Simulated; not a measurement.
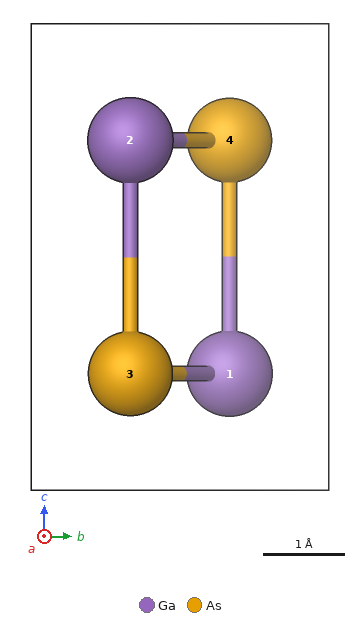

The structure (ball-and-stick view of the cell of the calculation, along the a axis; atoms are numbered from 1 in the order of the input). An atom can appear more than once, as a periodic image. Near neighbours in the periodic cell (some may lie outside the picture): Ga has 5 As at 2.45 to 2.89 Å; As has 5 Ga at 2.45 to 2.89 Å.

**GaAs: single-point calculation**

The run: single-point calculation of GaAs (4 atoms in the cell). Method and program: density functional or hybrid calculation with the settings of its input, plane waves.

The structure was built on a prototype by a generator. The geometry comes from this level: r2SCAN.

### The input
```yaml
crystal:
  lattice:
    - [4.249755535, 0.0, 0.0]
    - [-2.1248777675, 3.6803962531, 0.0]
    - [0.0, 0.0, 5.773240647]
  atoms:
    - { symbol: Ga, position: [0.3333333333, 0.6666666667, 0.25] }
    - { symbol: Ga, position: [0.6666666667, 0.3333333333, 0.75] }
    - { symbol: As, position: [0.6666666667, 0.3333333333, 0.25] }
    - { symbol: As, position: [0.3333333333, 0.6666666667, 0.75] }
kpoints:
  mp_grid: { grid: [6, 6, 2] }
hamiltonian:
  xc: { exchange: pbe, correlation: pbe, exx: { coeff: 1.5, omega: 0.3 } }
scf:
  occupations: { method: fermi_dirac, width: 0.02 }
  n_extra_bands: 5
output:
  forces: true
  stress: true
  eigenvalues: true
```

Run on 4 threads of Arm Neoverse N1, 60 GiB of memory available, shared host.

Run as:
```bash
dft run input.yaml --threads 4 --pin off --max-ram 3686MiB --backend cpu --events-out ev --progress --plain --runs-dir out
```

### Log
```
Error: invalid value for `hamiltonian.xc.exx.coeff`: must be finite and in (0, 1]; got 1.5
```

### Outcome

```tsv
quantity	value
outcome	refused by the program
space group (tolerance 0.01 Å)	P6₃/mmc (194)
```

### What went wrong

Some settings of this run were drawn to be unusual or wrong. The program refused the input: “invalid value for `hamiltonian.xc.exx.coeff`: must be finite and in (0, 1]; got 1.5”

The run behind this (4 atoms in its input) lasted 0.04 s of wall time on 4 threads of Arm Neoverse N1. The machine was shared, so the time is rough. The program was a development build.
